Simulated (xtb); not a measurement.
# CHF₂O: calculation of the molecule and its ions

- system: CHF₂O, multiplicity 2
- method: GFN2-xTB (xtb 6.7.1)

The geometry was optimised with GFN2-xTB.

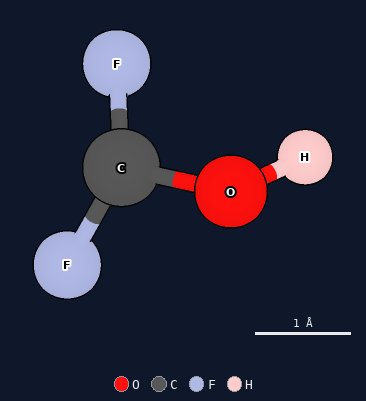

Fig. 1: The input geometry (ball-and-stick view, seen at an oblique angle). Bond lengths as drawn: C–F 1.34 to 1.35 Å, C–O 1.32 Å and H–O 0.97 Å.

**Results in brief**

| quantity | value |
| --- | --- |
| outcome | converged |
| electrons treated | 25 |
| total energy | −16.102801 hartree |
| dispersion energy | −0.001300 hartree |
| basis functions | 17 |
| hardware | 1 thread of Intel Xeon (Granite Rapids), 192 GiB of memory available, shared host |
| peak memory | 0.074 GiB |

**Remarks**

The record of the run, not the program, notes: no spin polarisation: high-spin states lie too high.

**Input file (geom.xyz)**
```
5

O     -0.21973000     0.89139000    -0.42626000
C      0.11349000    -0.37853000    -0.32881000
F      1.06629000    -0.68099000     0.56983000
F     -0.89972000    -1.25273000    -0.19007000
H     -0.06034000     1.42085000     0.37531000
```

Run as:
```bash
xtb geom.xyz --uhf 1 --gfn 2 --vipea -P 1 > run.log
```

**What the program printed**
```
* xtb version 6.7.1
   ID    Z sym.   atoms
    1    8 O      1
    2    6 C      2
    3    9 F      3, 4
    4    1 H      5

           -------------------------------------------------
          |                Calculation Setup                |
           -------------------------------------------------

          program call               : xtb geom.xyz --uhf 1 --gfn 2 --vipea -P 1
          coordinate file            : geom.xyz
          omp threads                :                     1

           -------------------------------------------------
          |                 G F N 2 - x T B                 |
           -------------------------------------------------

      * Hamiltonian:
        H0-scaling (s, p, d)           1.850000    2.230000    2.230000
        zeta-weighting                 0.500000
      * Dispersion:
        s8                             2.700000
        a1                             0.520000
        a2                             5.000000
        s9                             5.000000
      * Repulsion:
        kExp                           1.500000    1.000000
        rExp                           1.000000
      * Coulomb:
        alpha                          2.000000
        third order                    shell-resolved
        anisotropic                    true
        a3                             3.000000
        a5                             4.000000
        cn-shift                       1.200000
        cn-exp                         4.000000
        max-rad                        5.000000

          ...................................................
          :                      SETUP                      :
          :.................................................:
          :  # basis functions                  17          :
          :  # atomic orbitals                  17          :
          :  # shells                            9          :
          :  # electrons                        25          :
          :  max. iterations                   250          :
          :  Hamiltonian                  GFN2-xTB          :
          :  restarted?                      false          :
          :  GBSA solvation                  false          :
          :  PC potential                    false          :
          :  electronic temp.          300.0000000     K    :
          :  accuracy                    1.0000000          :
          :  -> integral cutoff          0.2500000E+02      :
          :  -> integral neglect         0.1000000E-07      :
          :  -> SCF convergence          0.1000000E-05 Eh   :
          :  -> wf. convergence          0.1000000E-03 e    :
          :  Broyden damping             0.4000000          :
          :  net charge                          0          :
          :  unpaired electrons                  1          :
          ...................................................

 iter      E             dE          RMSdq      gap      omega  full diag
   1    -16.1430440 -0.161430E+02  0.462E+00   10.77       0.0  T
   2    -16.1527430 -0.969901E-02  0.251E+00   10.96       1.0  T
   3    -16.1530931 -0.350098E-03  0.915E-01   10.73       1.0  T
   4    -16.1534930 -0.399920E-03  0.145E-01   10.76       1.0  T
   5    -16.1535007 -0.775350E-05  0.421E-02   10.78       1.1  T
   6    -16.1535033 -0.256455E-05  0.230E-02   10.78       1.9  T
   7    -16.1535039 -0.618771E-06  0.573E-03   10.79       7.8  T
   8    -16.1535040 -0.678803E-07  0.101E-03   10.78      44.3  T
   9    -16.1535040 -0.410694E-09  0.148E-04   10.78     301.6  T
  10    -16.1535040 -0.364722E-10  0.332E-05   10.78    1346.0  T

   *** convergence criteria satisfied after 10 iterations ***

         #    Occupation            Energy/Eh            Energy/eV
      -------------------------------------------------------------
         1        2.0000           -0.8721077             -23.7313
       ...           ...                  ...                  ...
         7        2.0000           -0.6109595             -16.6251
         8        2.0000           -0.5654809             -15.3875
         9        2.0000           -0.5450256             -14.8309
        10        2.0000           -0.5374791             -14.6256
        11        2.0000           -0.5337680             -14.5246
        12        2.0000           -0.5258613             -14.3094
        13        1.0000           -0.3673874              -9.9971 (HOMO)
        14                          0.0289215               0.7870 (LUMO)
        15                          0.0667547               1.8165
        16                          0.1283575               3.4928
        17                          0.2814547               7.6588
      -------------------------------------------------------------
                  HL-Gap            0.3963089 Eh           10.7841 eV
             Fermi-level           -0.3079286 Eh           -8.3792 eV

 SCC (total)                   0 d,  0 h,  0 min,  0.002 sec
 SCC setup                      ...        0 min,  0.000 sec (  3.145%)
 Dispersion                     ...        0 min,  0.000 sec (  1.171%)
 classical contributions        ...        0 min,  0.000 sec (  0.487%)
 integral evaluation            ...        0 min,  0.000 sec ( 13.908%)
 iterations                     ...        0 min,  0.001 sec ( 56.719%)
 molecular gradient             ...        0 min,  0.000 sec ( 21.274%)
 printout                       ...        0 min,  0.000 sec (  2.965%)

         :::::::::::::::::::::::::::::::::::::::::::::::::::::
         ::                     SUMMARY                     ::
         :::::::::::::::::::::::::::::::::::::::::::::::::::::
         :: total energy             -16.102801017636 Eh    ::
         :: gradient norm              0.000329135095 Eh/a0 ::
         :: HOMO-LUMO gap             10.784114806754 eV    ::
         ::.................................................::
         :: SCC energy               -16.153503943289 Eh    ::
         :: -> isotropic ES            0.036993132865 Eh    ::
         :: -> anisotropic ES          0.002636501420 Eh    ::
         :: -> anisotropic XC         -0.010590930609 Eh    ::
         :: -> dispersion             -0.001299836089 Eh    ::
         :: repulsion energy           0.050702925653 Eh    ::
         :: add. restraining           0.000000000000 Eh    ::
         :: total charge              -0.000000000000 e     ::
         :::::::::::::::::::::::::::::::::::::::::::::::::::::

           -------------------------------------------------
          |        vertical delta SCC IP calculation        |
           -------------------------------------------------

 iter      E             dE          RMSdq      gap      omega  full diag
   1    -15.5652863 -0.155653E+02  0.446E+00    4.31       0.0  T
   2    -15.6006857 -0.353994E-01  0.280E+00    3.16       1.0  T
   3    -15.6149054 -0.142197E-01  0.157E+00    3.70       1.0  T
   4    -15.6162765 -0.137110E-02  0.291E-01    3.62       1.0  T
   5    -15.6163145 -0.379872E-04  0.104E-01    3.65       1.0  T
   6    -15.6163327 -0.182107E-04  0.357E-02    3.64       1.3  T
   7    -15.6163339 -0.115259E-05  0.145E-02    3.64       3.1  T
   8    -15.6163340 -0.121927E-06  0.224E-03    3.64      19.9  T
   9    -15.6163340 -0.182734E-08  0.466E-04    3.64      96.0  T
  10    -15.6163340 -0.654357E-09  0.970E-05    3.64     461.2  T
     SCC iter.                  ...        0 min,  0.001 sec
     gradient                   ...        0 min,  0.000 sec
------------------------------------------------------------------------
empirical IP shift (eV):    4.8455
delta SCC IP (eV):    9.7716
------------------------------------------------------------------------
           -------------------------------------------------
          |        vertical delta SCC EA calculation        |
           -------------------------------------------------

 iter      E             dE          RMSdq      gap      omega  full diag
   1    -16.2389359 -0.162389E+02  0.806E+00   11.66       0.0  T
   2    -16.3402759 -0.101340E+00  0.522E+00    9.77       1.0  T
   3    -16.3449319 -0.465596E-02  0.245E+00    9.06       1.0  T
   4    -16.3454906 -0.558745E-03  0.505E-01    8.77       1.0  T
   5    -16.3455479 -0.572529E-04  0.103E-01    8.91       1.0  T
   6    -16.3455526 -0.465440E-05  0.515E-02    8.89       1.0  T
   7    -16.3455591 -0.657194E-05  0.973E-03    8.91       4.6  T
   8    -16.3455592 -0.583616E-07  0.227E-03    8.91      19.7  T
   9    -16.3455592 -0.368780E-08  0.856E-04    8.91      52.2  T
  10    -16.3455592 -0.422240E-09  0.730E-05    8.91     612.4  T
     SCC iter.                  ...        0 min,  0.000 sec
     gradient                   ...        0 min,  0.000 sec
------------------------------------------------------------------------
empirical EA shift (eV):    4.8455
delta SCC EA (eV):    0.3806
------------------------------------------------------------------------
           -------------------------------------------------
          |                Property Printout                |
           -------------------------------------------------

    * Orbital Energies and Occupations

         #    Occupation            Energy/Eh            Energy/eV
      -------------------------------------------------------------
         1        2.0000           -0.5500119             -14.9666
         2        2.0000           -0.5397974             -14.6886
         3        2.0000           -0.4686238             -12.7519
         4        2.0000           -0.3735186             -10.1640
         5        2.0000           -0.3209524              -8.7336
         6        2.0000           -0.2923395              -7.9550
         7        2.0000           -0.2856034              -7.7717
         8        2.0000           -0.2536274              -6.9016
         9        2.0000           -0.2365332              -6.4364
        10        2.0000           -0.2289943              -6.2313
        11        2.0000           -0.2236237              -6.0851
        12        2.0000           -0.2190109              -5.9596
        13        2.0000           -0.0135443              -0.3686 (HOMO)
        14                          0.3139761               8.5437 (LUMO)
        15                          0.4151134              11.2958
        16                          0.4785231              13.0213
        17                          0.6217186              16.9178
      -------------------------------------------------------------
                  HL-Gap            0.3275204 Eh            8.9123 eV
             Fermi-level            0.1502159 Eh            4.0876 eV

     #   Z          covCN         q      C6AA      α(0)
     1   8 O        1.659    -0.505    22.992     6.473
     2   6 C        2.422     0.113    25.996     8.314
     3   9 F        0.785    -0.396    13.474     4.336
     4   9 F        0.785    -0.397    13.488     4.338
     5   1 H        0.804     0.186     1.195     1.717

 Mol. C6AA /au·bohr⁶  :        331.115758
 Mol. C8AA /au·bohr⁸  :       6810.402764
 Mol. α(0) /au        :         25.178211

Wiberg/Mayer (AO) data.
largest (>0.10) Wiberg bond orders for each atom

 ---------------------------------------------------------------------------
     #   Z sym  total        # sym  WBO       # sym  WBO       # sym  WBO
 ---------------------------------------------------------------------------
     1   8 O    1.950 --     2 C    0.987     5 H    0.898
     2   6 C    2.694 --     1 O    0.987     3 F    0.827     4 F    0.823
     3   9 F    0.892 --     2 C    0.827
     4   9 F    0.890 --     2 C    0.823
     5   1 H    0.966 --     1 O    0.898
 ---------------------------------------------------------------------------

Topologies differ in total number of bonds
Writing topology from bond orders to xtbtopo.mol

molecular dipole:
                 x           y           z       tot (Debye)
 q only:        0.090       1.019       0.184
   full:       -0.087       1.286       0.855       3.930
molecular quadrupole (traceless):
                xx          xy          yy          xz          yz          zz
 q only:       -1.027      -0.439      -1.149      -1.952       1.950       2.176
  q+dip:       -1.115      -0.353      -1.128      -2.358       2.213       2.243
   full:       -1.040      -0.215      -0.718      -1.868       2.086       1.758

           -------------------------------------------------
          | TOTAL ENERGY              -16.294856221449 Eh   |
          | GRADIENT NORM               0.215350193928 Eh/α |
          | HOMO-LUMO GAP               8.912284352757 eV   |
           -------------------------------------------------

------------------------------------------------------------------------
------------------------------------------------------------------------
 total:
 *  cpu-time:     0 d,  0 h,  0 min,  0.009 sec
 * ratio c/w:     1.000 speedup
 SCF:
 *  cpu-time:     0 d,  0 h,  0 min,  0.004 sec
 * ratio c/w:     1.000 speedup
```
